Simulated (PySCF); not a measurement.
# C$_{4}$H$_{12}$AlN (SMILES C[N](C)[Al]([CH3])[CH3]): what the fields show

```yaml
atoms:
  - { symbol: C, position_ang: [1.7015, -1.2741, 0.2007] }
  - { symbol: N, position_ang: [0.9485, -0.0403, 0.0900] }
  - { symbol: C, position_ang: [1.8125, 1.1228, 0.1373] }
  - { symbol: Al, position_ang: [-0.8489, 0.0371, -0.0822] }
  - { symbol: C, position_ang: [-1.6940, 1.8317, -0.2766] }
  - { symbol: C, position_ang: [-1.8655, -1.6776, -0.0677] }
  - { symbol: H, position_ang: [2.2568, -1.3190, 1.1465] }
  - { symbol: H, position_ang: [1.0108, -2.1164, 0.1591] }
  - { symbol: H, position_ang: [2.4258, -1.3728, -0.6181] }
  - { symbol: H, position_ang: [2.5408, 1.1131, -0.6838] }
  - { symbol: H, position_ang: [1.2029, 2.0222, 0.0512] }
  - { symbol: H, position_ang: [2.3702, 1.1659, 1.0818] }
  - { symbol: H, position_ang: [-1.5487, 2.4627, 0.6056] }
  - { symbol: H, position_ang: [-2.7741, 1.7406, -0.4254] }
  - { symbol: H, position_ang: [-1.3017, 2.3971, -1.1273] }
  - { symbol: H, position_ang: [-2.9430, -1.4923, -0.1098] }
  - { symbol: H, position_ang: [-1.6810, -2.2775, 0.8287] }
  - { symbol: H, position_ang: [-1.6216, -2.3170, -0.9216] }
```

Geometry: GFN2-xTB.

The calculation used B3LYP/def2-SVPD, SCF density, gas phase (PySCF).

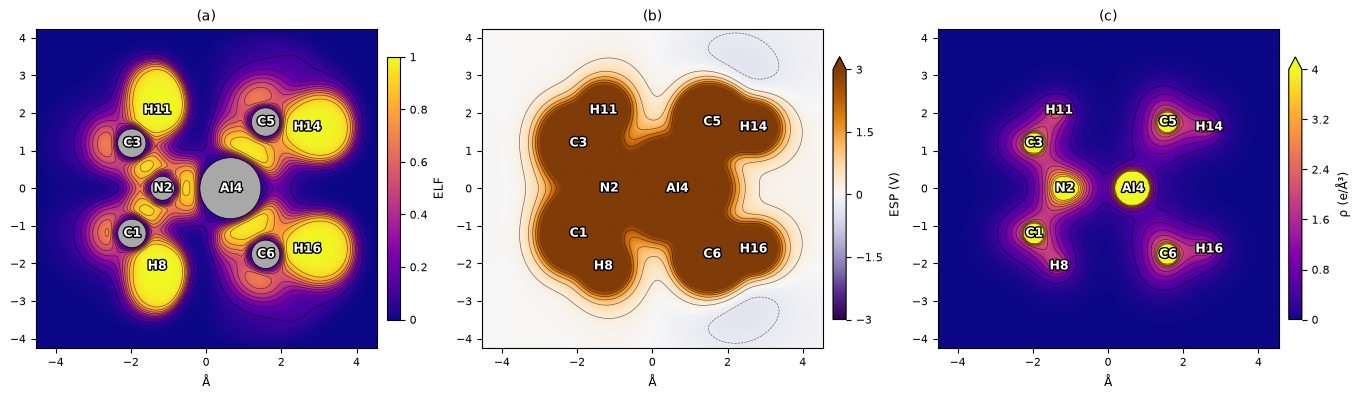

Figure 1. (a) ELF; (b) electrostatic potential; (c) electron density on the plane of atoms C1, N2 and Al4. Grey discs cover the atomic cores in the ELF map.

Q: What do the fields say about this system?

A: The section cuts through C, N, Al and H sites. C–N (1.45 Å): ρ at the midpoint is about 1.9 e/Å³; the ELF peaks at about 0.95 between the atoms; a shared electron pair. Al–N (1.81 Å): the density is about 0.8 e/Å³ at the midpoint; the ELF peaks at about 0.90 in the valence shell of N, 0.6 Å from its nucleus, and is about 0.65 at the midpoint. C–Al (1.99 Å): ρ at the midpoint is about 0.69 e/Å³; the ELF peaks at about 0.95 between the atoms; a polar covalent bond. C–H (1.09 Å): ρ at the midpoint is about 2 e/Å³; the ELF climbs to about 1 towards the hydrogen, as it does in any bond to H (a covalent bond by its length). In this plane, outside the dense part of the molecule, the potential is most negative (−0.4 V) near C5 and C6.

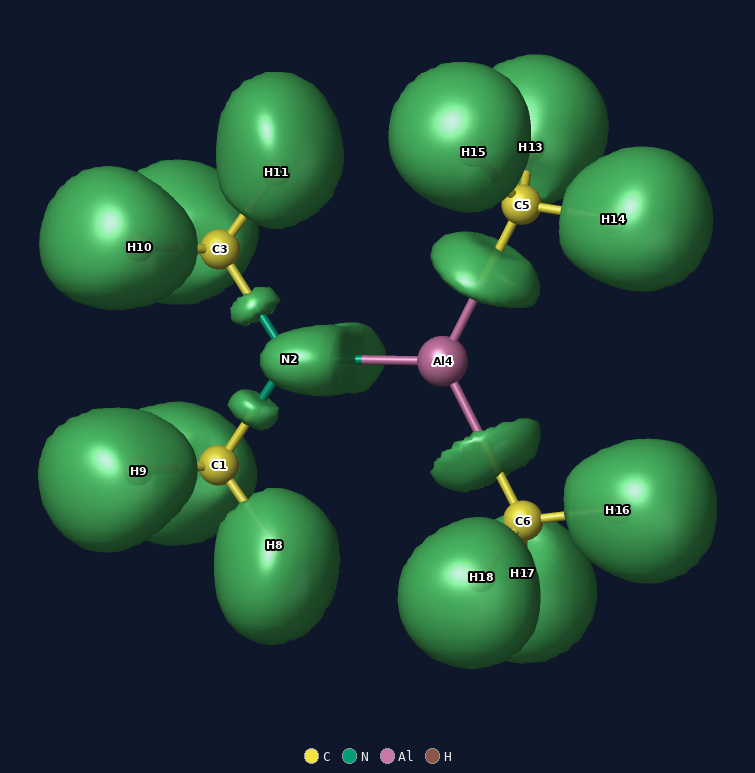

Figure 2. Isosurface of the ELF at 0.85 (green), seen at an oblique angle. Core shells and regions of very low density are left out.

Q: Identify the bonds, lone pairs and shells in this picture.

A: At this value the surface marks out two regions between bonded Al–C atoms (shared pairs), two regions between bonded C–N atoms (shared pairs), twelve regions around hydrogen nuclei and one lobe of the valence shell of N pointing towards Al.

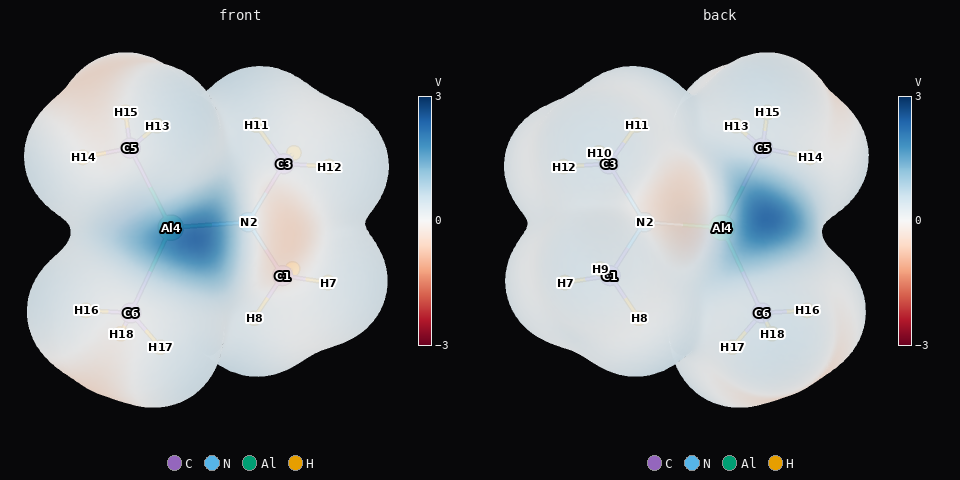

Figure 3. The molecular electrostatic potential painted on the density surface at 0.002 e/bohr³, seen from the front and from behind; red is negative and blue positive.

Q: Which sites attract a positive test charge, and which a negative one?

A: A positive charge is drawn to the negative regions and a negative charge to the positive ones. The most negative region (about −0.5 V) lies over N2, the most positive (about +2.2 V) over Al4.

The TDDFT B3LYP/def2-SVPD run behind this (18 atoms in its input) needed 73 s (wall time) on one thread of Arm Neoverse N1, with a peak memory of 0.86 GiB. The host was shared, so the time is rough.
